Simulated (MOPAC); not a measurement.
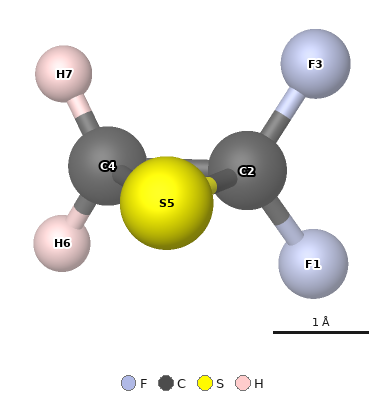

The input geometry (ball-and-stick view, seen at a tilt; atoms are numbered from 1 in the order of the input).

## Property calculation, with input and output: C2H2F2S

- system: C2H2F2S
- method: PM6-D3H4X, closed shell, dispersion D3H4X, COSMO solvent acetonitrile (MOPAC 23.2.5)

The geometry comes from this level: GFN2-xTB.

## Input file (run.mop)
```
pm6-d3h4x 1scf eps=35.7 mult=1 bonds prtint itry=96 pi threads=1 aux(precision=6)
C2H2F2S charge 0

F      0.549610 1    -0.989240 1     1.387110 1
C      0.129380 1    -0.652240 1     0.162330 1
F     -0.643000 1    -1.645660 1    -0.291750 1
C     -0.213350 1     0.749600 1    -0.141360 1
S      1.285500 1     0.119090 1    -0.959560 1
H     -0.048650 1     1.486330 1     0.633280 1
H     -1.059490 1     0.932120 1    -0.790040 1
```

Machine: 1 thread of Arm Neoverse N1, 90 GiB of memory available, shared host.

Launch command:
```bash
mopac run.mop
```

## Output
```
MOPAC v23.2.5
PM6-D3H4X CALCULATION RESULTS

 *  PM6-D3H4   - CORRECT DISPERSION AND HYDROGEN BOND TERMS USING THE D3H4 METHOD
 *  EPS=35.7   - USE COSMO IMPLICIT SOLVATION MODEL
 *  1SCF       - DO 1 SCF AND THEN STOP
 *  THREADS=1  - MULTI-THREADING NOT USED
 *  ITRY=      - DO A MAXIMUM OF    96 ITERATIONS FOR SCF
 *  PRTINT     - INTERATOMIC DISTANCES TO BE PRINTED
 *  AUX        - OUTPUT AUXILIARY INFORMATION
 *  BONDS      - FINAL BOND-ORDER MATRIX TO BE PRINTED
 *  PI         - BONDS MATRIX, SPLIT INTO SIGMA-PI-DELL COMPONENTS, TO BE PRINTED

          UNRECOGNIZED KEY-WORDS: (MULT=1)

          IF THESE ARE DEBUG KEYWORDS, ADD THE KEYWORD "DEBUG".
 *
 *  Errors detected in keywords.  Job stopped here to avoid wasting time.
 *

 *                                                                            *
 *     Error and normal termination messages reported in this calculation     *
 *                                                                            *
 * UNRECOGNIZED KEY-WORDS: (MULT=1)                                           *
 * IF THESE ARE DEBUG KEYWORDS, ADD THE KEYWORD "DEBUG".                      *
 * JOB ENDED NORMALLY                                                         *
 *                                                                            *

 TOTAL JOB TIME:             0.00 SECONDS

 == MOPAC DONE ==
```

## Outcome

| quantity | value |
| --- | --- |
| outcome | refused by the program |

## What went wrong

Some settings of this run were drawn to be unusual or wrong. The program refused the input: “UNRECOGNIZED KEY-WORDS: (MULT=1)”
